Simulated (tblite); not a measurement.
## C$_{4}$H$_{8}$OSSi: geometry relaxation (part 1 of 2)

- system: C$_{4}$H$_{8}$OSSi
- method: GFN2-xTB geometry optimisation, gas phase (tblite 0.8.0)

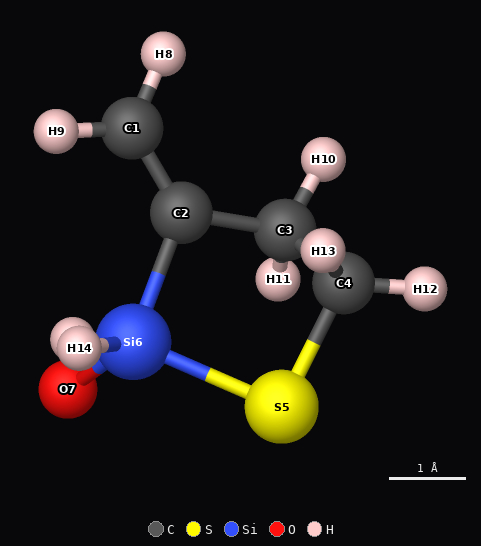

**Figure 1.** The starting structure (ball-and-stick view, seen on its broad side; atoms are numbered from 1 in the order of the input).

### Results in brief

| quantity | value |
| --- | --- |
| outcome | converged |
| total energy | −591.2089 eV |
| hardware | 1 CPU thread, shared host |
| wall time | 0.66 s |
| peak memory | 0.18 GiB |

### Input
```
{"job": {"kind": "relax", "xc": "GFN2-xTB", "basis": "xTB"}, "charge": 0, "multiplicity": 1}
C      0.763800     1.732300    -0.647000
C      0.302400     0.598400    -0.169900
C     -0.824400     0.349400     0.784000
C     -1.822500    -0.535200     0.061200
S     -0.865200    -2.107700     0.013500
Si     0.979300    -1.105500    -0.516000
O      2.263600    -1.509200     0.530100
H      0.337100     2.710900    -0.410100
H      1.607900     1.704300    -1.321000
H     -1.306100     1.288900     1.147100
H     -0.405400    -0.178500     1.652300
H     -2.785200    -0.658300     0.574600
H     -1.898600    -0.214000    -0.984000
H      1.286000    -1.305400    -1.927200
H      2.362900    -0.762400     1.190400
```

The first line tells a small driver script what to run in tblite; the rest is the geometry in Å.

Command:
```bash
OMP_NUM_THREADS=1 python <driver script> task.json out
```

### Output
```
step      E/eV     max force
  0    -590.55822    2.379
  1    -590.73481    1.209
  2    -590.80229    0.822
  3    -590.84642    1.112
  4    -590.89412    0.473
  5    -590.91040    0.405
  6    -590.92851    0.481
  7    -590.95208    0.767
  8    -590.97554    0.727
  9    -590.99569    0.381
 10    -591.01205    0.333
 11    -591.02832    0.404
 12    -591.04527    0.363
 13    -591.05664    0.227
 14    -591.06297    0.198
 15    -591.06806    0.190
 16    -591.07345    0.193
 17    -591.07969    0.228
 18    -591.08699    0.212
 19    -591.09503    0.236
 20    -591.10321    0.278
 21    -591.11084    0.252
 22    -591.11739    0.212
 23    -591.12329    0.190
 24    -591.12933    0.254
 25    -591.13484    0.194
 26    -591.13941    0.193
 27    -591.14258    0.308
 28    -591.14572    0.403
 29    -591.15139    0.256
 30    -591.15987    0.236
 31    -591.16549    0.270
 32    -591.17169    0.249
 33    -591.17596    0.139
 34    -591.17794    0.352
 35    -591.18102    0.113
 36    -591.18340    0.104
 37    -591.18816    0.240
 38    -591.18960    0.087
 39    -591.19249    0.086
 40    -591.19469    0.095
 41    -591.19574    0.091
 42    -591.19674    0.087
 43    -591.19793    0.093
 44    -591.19877    0.070
 45    -591.19946    0.050
 46    -591.19976    0.046
 47    -591.20007    0.045
 48    -591.20034    0.040
 49    -591.20061    0.039
 50    -591.20082    0.033
 51    -591.20105    0.036
 52    -591.20134    0.046
 53    -591.20173    0.049
 54    -591.20215    0.046
 55    -591.20248    0.049
 56    -591.20274    0.052
 57    -591.20301    0.043
 58    -591.20339    0.047
 59    -591.20383    0.059
 60    -591.20422    0.056
 61    -591.20458    0.042
 62    -591.20492    0.038
 63    -591.20518    0.030
 64    -591.20531    0.027
 65    -591.20538    0.025
 66    -591.20545    0.020
 67    -591.20554    0.026
 68    -591.20562    0.020
 69    -591.20568    0.019
 70    -591.20573    0.022
 71    -591.20581    0.029
 72    -591.20594    0.039
 73    -591.20607    0.036
 74    -591.20618    0.028
 75    -591.20626    0.025
 76    -591.20633    0.027
 77    -591.20642    0.021
 78    -591.20650    0.019
 79    -591.20656    0.023
 80    -591.20664    0.028
 81    -591.20676    0.034
 82    -591.20694    0.042
 83    -591.20713    0.036
 84    -591.20726    0.023
 85    -591.20736    0.021
 86    -591.20746    0.020
 87    -591.20755    0.017
 88    -591.20764    0.017
 89    -591.20771    0.021
 90    -591.20780    0.024
 91    -591.20794    0.024
 92    -591.20809    0.020
 93    -591.20820    0.016
 94    -591.20827    0.015
 95    -591.20833    0.017
 96    -591.20838    0.042
 97    -591.20844    0.039
 98    -591.20851    0.059
 99    -591.20859    0.046
100    -591.20866    0.029
101    -591.20873    0.016
102    -591.20878    0.015
103    -591.20882    0.019
104    -591.20885    0.017
105    -591.20888    0.015
106    -591.20890    0.013
107    -591.20892    0.009
```

### Trajectory as extended XYZ (Å, eV, eV/Å), 32 of the 108 frames kept, from step=0 to step=107
```
15
Properties=species:S:1:pos:R:3:forces:R:3 step=0 energy=-590.55822
C     0.7638    1.7323   -0.6470   -0.0780   0.6500  -0.0530
C     0.3024    0.5984   -0.1699    0.0830  -0.3750   0.5430
C    -0.8244    0.3494    0.7840   -0.6520   1.8350   0.5090
C    -1.8225   -0.5352    0.0612    0.8750  -0.2600   0.0410
S    -0.8652   -2.1077    0.0135   -0.2010  -0.7020  -0.3020
Si    0.9793   -1.1055   -0.5160    1.0720  -1.0320   0.3590
O     2.2636   -1.5092    0.5301   -1.3300   1.9720  -0.0580
H     0.3371    2.7109   -0.4101    0.1900  -0.4010  -0.0740
H     1.6079    1.7043   -1.3210   -0.1210   0.2280   0.0140
H    -1.3061    1.2889    1.1471    0.2720  -0.3890  -0.2610
H    -0.4054   -0.1785    1.6523   -0.3550   0.1830   0.0010
H    -2.7852   -0.6583    0.5746    0.4580  -0.0990  -0.3140
H    -1.8986   -0.2140   -0.9840   -0.5150   0.0020   0.3320
H     1.2860   -1.3054   -1.9272    0.1690  -0.1310   0.2130
H     2.3629   -0.7624    1.1904    0.1330  -1.4800  -0.9490
15
Properties=species:S:1:pos:R:3:forces:R:3 step=3 energy=-590.84642
C     0.7607    1.7357   -0.6463   -0.0800  -0.3980   0.1640
C     0.3154    0.5909   -0.1449    0.3070   0.2120  -0.0310
C    -0.8324    0.3971    0.7961    0.0900  -0.0850  -0.0570
C    -1.7802   -0.5437    0.0674    0.1060  -0.0330  -0.0430
S    -0.8711   -2.1417   -0.0048    0.0350  -0.0950  -0.1900
Si    0.9973   -1.1393   -0.5092   -0.9730   0.2870  -0.4560
O     2.2067   -1.4538    0.5030    0.3720  -0.2490   0.1080
H     0.3420    2.6999   -0.4109   -0.0480   0.0140   0.0600
H     1.5999    1.7195   -1.3204   -0.0120   0.1390  -0.0750
H    -1.3091    1.3020    1.1424   -0.1540   0.3570  -0.0720
H    -0.4322   -0.1583    1.6523   -0.2450   0.2530   0.2510
H    -2.7521   -0.6672    0.5558    0.3410  -0.1830  -0.0230
H    -1.9271   -0.2144   -0.9649   -0.1490  -0.0090   0.1350
H     1.2996   -1.3159   -1.9146    0.2110  -0.1750   0.0350
H     2.3782   -0.8027    1.1772    0.1970  -0.0360   0.1940
15
Properties=species:S:1:pos:R:3:forces:R:3 step=7 energy=-590.95208
C     0.7687    1.7313   -0.6385   -0.0190   0.1080   0.0320
C     0.3355    0.5994   -0.1174   -0.0890  -0.0690  -0.0260
C    -0.8331    0.4214    0.8023   -0.0390  -0.0330   0.0590
C    -1.7472   -0.5513    0.0640   -0.1270   0.0560   0.1380
S    -0.8800   -2.1660   -0.0511   -0.0040   0.1270  -0.0740
Si    0.9369   -1.1310   -0.5325    0.7560  -0.1240   0.0440
O     2.1947   -1.4531    0.4711   -0.1430   0.0190  -0.1160
H     0.3361    2.6869   -0.3950   -0.0280   0.1060   0.0920
H     1.5907    1.7495   -1.3338   -0.0110  -0.0130  -0.0180
H    -1.3272    1.3493    1.1027   -0.0480  -0.0400  -0.2470
H    -0.4907   -0.0939    1.7111   -0.0960   0.2120   0.0090
H    -2.6902   -0.7159    0.5675   -0.1340  -0.1150   0.2280
H    -1.9609   -0.2117   -0.9472    0.0310   0.0600  -0.0660
H     1.3482   -1.3582   -1.9102    0.0110  -0.0530   0.1510
H     2.4141   -0.8486    1.1852   -0.0600  -0.2410  -0.2060
15
Properties=species:S:1:pos:R:3:forces:R:3 step=10 energy=-591.01205
C     0.7734    1.7433   -0.6257   -0.1580  -0.0720   0.0510
C     0.3372    0.6043   -0.1095    0.0790  -0.1420  -0.0270
C    -0.8444    0.4320    0.8095    0.0060   0.0850  -0.1760
C    -1.7565   -0.5494    0.0734    0.0230  -0.0270   0.1360
S    -0.8807   -2.1506   -0.1004    0.2640   0.0690  -0.0420
Si    0.9661   -1.1219   -0.5458   -0.0390  -0.0080  -0.0620
O     2.2002   -1.4810    0.4409    0.2080  -0.2070   0.0050
H     0.3257    2.6907   -0.3653    0.0670   0.0610   0.0170
H     1.5810    1.7693   -1.3467   -0.1480  -0.0080   0.1880
H    -1.3465    1.3751    1.0232   -0.1210   0.0690  -0.1120
H    -0.5463   -0.0114    1.7741   -0.0050   0.0890  -0.2940
H    -2.6665   -0.7752    0.6232   -0.0880   0.1220  -0.0620
H    -1.9758   -0.2004   -0.9425   -0.1290   0.0180   0.3060
H     1.3946   -1.4045   -1.9002    0.0230   0.0110   0.0080
H     2.4340   -0.9123    1.1698    0.0180  -0.0600   0.0630
15
Properties=species:S:1:pos:R:3:forces:R:3 step=14 energy=-591.06297
C     0.7523    1.7464   -0.6063    0.0600   0.0530  -0.0220
C     0.3441    0.5936   -0.1036   -0.0860   0.0930   0.0020
C    -0.8596    0.4598    0.7887   -0.0630  -0.0120   0.0110
C    -1.7591   -0.5573    0.1036   -0.0030  -0.0500  -0.0740
S    -0.8424   -2.1297   -0.1477   -0.1090  -0.0840   0.1270
Si    1.0022   -1.1184   -0.5590    0.0440   0.0230   0.0470
O     2.2382   -1.5367    0.4110    0.0460   0.0440  -0.0170
H     0.3253    2.7001   -0.3329   -0.0780  -0.0510   0.0270
H     1.5508    1.7868   -1.3250    0.1300   0.0140   0.0050
H    -1.3834    1.4095    0.9228    0.0090  -0.0040  -0.0860
H    -0.5935    0.0819    1.7792    0.1250  -0.0060   0.0020
H    -2.6579   -0.8052    0.6643    0.0450   0.0560   0.0260
H    -2.0223   -0.1868   -0.8853   -0.1900  -0.0330  -0.0440
H     1.4445   -1.4435   -1.8962    0.0260   0.0880  -0.0620
H     2.4564   -0.9925    1.1647    0.0430  -0.1300   0.0580
15
Properties=species:S:1:pos:R:3:forces:R:3 step=17 energy=-591.07969
C     0.7536    1.7524   -0.6036    0.0420   0.0040   0.0150
C     0.3365    0.6013   -0.1048    0.0980  -0.1300  -0.1200
C    -0.8711    0.4666    0.7782    0.0880  -0.0180  -0.0600
C    -1.7607   -0.5670    0.1024   -0.1040   0.0980   0.0400
S    -0.8418   -2.1361   -0.1382    0.0390   0.0710   0.0450
Si    1.0111   -1.1137   -0.5559    0.0570  -0.0600  -0.0280
O     2.2607   -1.5481    0.3989   -0.1080   0.1400  -0.0920
H     0.3134    2.6957   -0.3209   -0.0430   0.0450  -0.0310
H     1.5621    1.7944   -1.3121    0.0840   0.0420   0.0410
H    -1.3953    1.4195    0.8820   -0.0300  -0.0500   0.0190
H    -0.5847    0.1062    1.7719   -0.0230   0.0340  -0.0360
H    -2.6502   -0.8004    0.6780   -0.0400  -0.0710   0.1360
H    -2.0703   -0.1906   -0.8712   -0.0110  -0.0970  -0.1200
H     1.4615   -1.4357   -1.9047   -0.0670   0.1350   0.1710
H     2.4710   -1.0364    1.1781    0.0180  -0.1440   0.0200
15
Properties=species:S:1:pos:R:3:forces:R:3 step=21 energy=-591.11084
C     0.7664    1.7637   -0.5947    0.0160  -0.0080  -0.0240
C     0.3408    0.5983   -0.1363   -0.0850   0.1330   0.0350
C    -0.8785    0.4799    0.7347   -0.0990   0.0540  -0.0600
C    -1.7893   -0.5682    0.1105    0.0480  -0.0840   0.0390
S    -0.8314   -2.1247   -0.1091   -0.0300   0.0290  -0.0300
Si    1.0245   -1.1110   -0.5515   -0.1660   0.0630   0.0600
O     2.2951   -1.5436    0.3575    0.1070  -0.0010   0.0410
H     0.2850    2.6907   -0.3088    0.1080  -0.0420  -0.1050
H     1.6037    1.8251   -1.2696    0.0160   0.0910   0.0680
H    -1.4215    1.4256    0.8033    0.0710   0.0360   0.0640
H    -0.5775    0.1656    1.7426   -0.1290   0.0030  -0.1050
H    -2.6428   -0.8093    0.7427    0.0610  -0.0310   0.0240
H    -2.1636   -0.2293   -0.8629    0.1670  -0.1410   0.1250
H     1.4827   -1.3880   -1.8912   -0.0030  -0.0060  -0.1070
H     2.5020   -1.1666    1.2108   -0.0840  -0.0950  -0.0250
15
Properties=species:S:1:pos:R:3:forces:R:3 step=24 energy=-591.12933
C     0.7773    1.7706   -0.5910    0.0090   0.0710  -0.0250
C     0.3374    0.6071   -0.1481   -0.0900   0.0230   0.0170
C    -0.8943    0.5003    0.7012   -0.0860   0.0050   0.1110
C    -1.7963   -0.5787    0.1272    0.0320  -0.0640   0.0230
S    -0.8270   -2.1177   -0.1061   -0.0070  -0.1740   0.0400
Si    1.0166   -1.1038   -0.5467    0.2500   0.0380  -0.0210
O     2.3191   -1.5360    0.3257   -0.0330   0.0180  -0.0050
H     0.2828    2.6870   -0.3152    0.0050   0.1520  -0.0270
H     1.6310    1.8627   -1.2348    0.1180  -0.0350  -0.0190
H    -1.4341    1.4448    0.7577   -0.0430   0.1060  -0.0340
H    -0.6076    0.2169    1.7175    0.0090  -0.0370   0.0670
H    -2.6211   -0.8315    0.7921    0.0300   0.0180   0.0000
H    -2.1984   -0.2752   -0.8391    0.0260  -0.0440  -0.0360
H     1.4988   -1.3655   -1.8869   -0.0780  -0.0050  -0.0170
H     2.5115   -1.2732    1.2246   -0.1410  -0.0720  -0.0740
15
Properties=species:S:1:pos:R:3:forces:R:3 step=28 energy=-591.14572
C     0.7879    1.7937   -0.5912   -0.0260  -0.0020   0.0540
C     0.3194    0.6289   -0.1643    0.1410   0.0800   0.0500
C    -0.9234    0.5215    0.6807    0.1520  -0.0080  -0.1110
C    -1.8003   -0.6031    0.1485    0.0940   0.0160  -0.0630
S    -0.8037   -2.1366   -0.0829    0.2020   0.2120   0.0890
Si    1.0416   -1.0805   -0.5443   -0.3730   0.0560  -0.0340
O     2.3495   -1.5292    0.2974   -0.0130  -0.0420  -0.3520
H     0.2893    2.7213   -0.3380    0.0790  -0.0330  -0.0490
H     1.6832    1.8862   -1.1898   -0.1440  -0.1050   0.0750
H    -1.4587    1.4765    0.7065   -0.0680  -0.1720  -0.0110
H    -0.6308    0.2566    1.7005    0.0250   0.0840   0.0770
H    -2.6006   -0.8465    0.8445   -0.0100  -0.0540  -0.0510
H    -2.2227   -0.3436   -0.8217   -0.0260  -0.0180  -0.0020
H     1.4882   -1.3350   -1.8942   -0.0140  -0.0150  -0.0740
H     2.4768   -1.4022    1.2263   -0.0190   0.0020   0.4030
15
Properties=species:S:1:pos:R:3:forces:R:3 step=31 energy=-591.16549
C     0.7913    1.8059   -0.5879    0.0370   0.0070   0.0220
C     0.3259    0.6424   -0.1640   -0.0770   0.0160   0.1130
C    -0.9183    0.5260    0.6711   -0.0870  -0.0270   0.0710
C    -1.7906   -0.6096    0.1497    0.0240  -0.0280  -0.0010
S    -0.7736   -2.1315   -0.0554   -0.0930   0.0400   0.1160
Si    1.0278   -1.0681   -0.5488    0.1350   0.0600  -0.0430
O     2.3496   -1.5148    0.2807   -0.0190   0.0440   0.2300
H     0.3008    2.7404   -0.3569    0.0170  -0.0080   0.0230
H     1.6946    1.8775   -1.1667    0.0210  -0.0220  -0.0720
H    -1.4762    1.4675    0.6950   -0.0140  -0.1040  -0.0340
H    -0.6317    0.2720    1.7006    0.0120   0.0950  -0.0650
H    -2.5916   -0.8533    0.8503    0.0870  -0.0280  -0.0800
H    -2.2293   -0.3753   -0.8218    0.0710   0.0160   0.0370
H     1.4702   -1.3192   -1.9018   -0.0230  -0.0030  -0.0690
H     2.4466   -1.4520    1.2339   -0.0900  -0.0570  -0.2480
15
Properties=species:S:1:pos:R:3:forces:R:3 step=35 energy=-591.18102
C     0.8000    1.8264   -0.5787    0.0220  -0.0550   0.0110
C     0.3194    0.6696   -0.1463    0.0550  -0.0380  -0.0720
C    -0.9323    0.5339    0.6738    0.0290   0.0550  -0.0370
C    -1.7696   -0.6292    0.1612   -0.0060   0.0290   0.0000
S    -0.7337   -2.1269   -0.0103    0.0810  -0.0530   0.0420
Si    1.0391   -1.0317   -0.5652   -0.0560  -0.0690   0.0410
O     2.3494   -1.5042    0.2665   -0.0050   0.0710  -0.0450
H     0.3297    2.7797   -0.3815   -0.0050  -0.0780   0.0810
H     1.7130    1.8627   -1.1491   -0.0250   0.0210  -0.0450
H    -1.5123    1.4573    0.6658   -0.0780   0.0220  -0.0120
H    -0.6499    0.3165    1.7094    0.0120   0.0380   0.0110
H    -2.5662   -0.8817    0.8571   -0.0460  -0.0200   0.0040
H    -2.2042   -0.4190   -0.8158    0.0300   0.0520  -0.0100
H     1.4388   -1.3114   -1.9290   -0.0070   0.0720   0.0000
H     2.3743   -1.5342    1.2200   -0.0010  -0.0470   0.0320
15
Properties=species:S:1:pos:R:3:forces:R:3 step=38 energy=-591.18960
C     0.8119    1.8249   -0.5704   -0.0170   0.0180  -0.0410
C     0.3219    0.6677   -0.1539   -0.0520   0.0100  -0.0570
C    -0.9413    0.5486    0.6550    0.0020  -0.0110   0.0050
C    -1.7713   -0.6327    0.1708    0.0390  -0.0390  -0.0040
S    -0.7185   -2.1248    0.0153    0.0190  -0.0320  -0.0040
Si    1.0441   -1.0311   -0.5642   -0.0620  -0.0380   0.0110
O     2.3598   -1.4930    0.2610    0.0440   0.0130   0.0740
H     0.3275    2.7678   -0.3642    0.0150   0.0010   0.0610
H     1.7230    1.8784   -1.1424   -0.0150  -0.0200   0.0000
H    -1.5420    1.4596    0.6227    0.0270   0.0330  -0.0500
H    -0.6582    0.3686    1.6962   -0.0130  -0.0010   0.0620
H    -2.5552   -0.8998    0.8780   -0.0140   0.0620  -0.0190
H    -2.2222   -0.4305   -0.8024    0.0680  -0.0280   0.0220
H     1.4445   -1.2868   -1.9336   -0.0240   0.0460   0.0150
H     2.3716   -1.6090    1.2104   -0.0170  -0.0150  -0.0760
15
Properties=species:S:1:pos:R:3:forces:R:3 step=41 energy=-591.19574
C     0.8212    1.8319   -0.5714   -0.0560  -0.0170  -0.0040
C     0.3125    0.6787   -0.1649    0.0040  -0.0250   0.0200
C    -0.9488    0.5576    0.6482    0.0230  -0.0150   0.0180
C    -1.7541   -0.6487    0.1817    0.0000   0.0080   0.0210
S    -0.6878   -2.1344    0.0627   -0.0510   0.0110   0.0110
Si    1.0393   -1.0227   -0.5647    0.0330   0.0380   0.0030
O     2.3632   -1.4677    0.2614   -0.0220   0.0380  -0.0760
H     0.3473    2.7788   -0.3605    0.0190   0.0150   0.0470
H     1.7389    1.8742   -1.1345   -0.0460  -0.0110  -0.0030
H    -1.5685    1.4576    0.5976    0.0710  -0.0270  -0.0500
H    -0.6662    0.4012    1.6957   -0.0100   0.0230  -0.0140
H    -2.5471   -0.9067    0.8817   -0.0120   0.0400  -0.0060
H    -2.1911   -0.4656   -0.7994    0.0230  -0.0470  -0.0390
H     1.4132   -1.2488   -1.9469   -0.0080   0.0030   0.0160
H     2.3236   -1.6775    1.1913    0.0320  -0.0340   0.0550
15
Properties=species:S:1:pos:R:3:forces:R:3 step=45 energy=-591.19946
C     0.8136    1.8296   -0.5704    0.0260   0.0250   0.0350
C     0.3102    0.6740   -0.1669    0.0170   0.0220   0.0340
C    -0.9491    0.5597    0.6449   -0.0190   0.0030  -0.0130
C    -1.7510   -0.6509    0.1886   -0.0150  -0.0080  -0.0180
S    -0.6850   -2.1344    0.0756    0.0220  -0.0160   0.0180
Si    1.0409   -1.0209   -0.5633   -0.0230  -0.0310  -0.0070
O     2.3669   -1.4588    0.2600    0.0150  -0.0030   0.0100
H     0.3523    2.7760   -0.3325   -0.0160   0.0170  -0.0030
H     1.7273    1.8748   -1.1376   -0.0090   0.0020  -0.0250
H    -1.5660    1.4565    0.5613    0.0060   0.0330   0.0040
H    -0.6749    0.4319    1.6973   -0.0140  -0.0160   0.0010
H    -2.5480   -0.9013    0.8860   -0.0140   0.0200   0.0010
H    -2.1811   -0.4791   -0.7984    0.0050  -0.0210  -0.0100
H     1.4120   -1.2360   -1.9466   -0.0050  -0.0190  -0.0160
H     2.3274   -1.7131    1.1802    0.0250  -0.0080  -0.0120
15
Properties=species:S:1:pos:R:3:forces:R:3 step=48 energy=-591.20034
C     0.8142    1.8321   -0.5665    0.0090  -0.0090   0.0180
C     0.3126    0.6756   -0.1619    0.0090  -0.0110  -0.0170
C    -0.9499    0.5600    0.6449    0.0100   0.0040  -0.0060
C    -1.7510   -0.6517    0.1868    0.0090   0.0010   0.0100
S    -0.6846   -2.1380    0.0792   -0.0070   0.0280   0.0270
Si    1.0378   -1.0230   -0.5634    0.0220   0.0160   0.0040
O     2.3664   -1.4561    0.2592    0.0100  -0.0150   0.0150
H     0.3516    2.7788   -0.3295    0.0010  -0.0050  -0.0040
H     1.7236    1.8749   -1.1413   -0.0070   0.0160  -0.0010
H    -1.5615    1.4605    0.5587   -0.0170   0.0050   0.0100
H    -0.6786    0.4313    1.6983   -0.0260  -0.0140  -0.0070
H    -2.5494   -0.8962    0.8848   -0.0150  -0.0020  -0.0080
H    -2.1784   -0.4857   -0.8018    0.0040  -0.0010  -0.0130
H     1.4103   -1.2378   -1.9478   -0.0180  -0.0150   0.0070
H     2.3325   -1.7167    1.1783    0.0140   0.0020  -0.0360
```

Hardware used: one thread of Arm Neoverse V2. The machine was shared with other jobs.
